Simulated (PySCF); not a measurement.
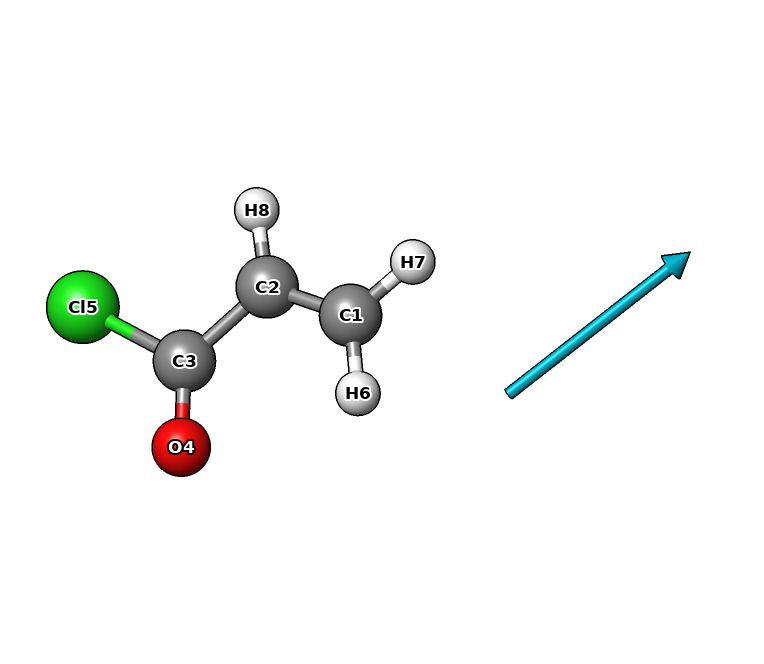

The arrow beside the molecule shows the direction of the dipole moment, from the negative to the positive end (its length means nothing). Computed geometry: PBE0-D3(BJ)/def2-SVP optimisation. No frequency run is at hand to confirm it as a minimum. Method: B3LYP/pcJ-2, gas phase (PySCF 2.14.0).

> Estimate the dipole moment.

3.21 D; it points from the side of O4, Cl5 to the side of H7 (the outermost atoms at the two ends).

Time and hardware: the B3LYP/pcJ-2 indirect spin-spin coupling run behind this took 45 s of wall time on one thread of Arm Neoverse V2. Shared host.
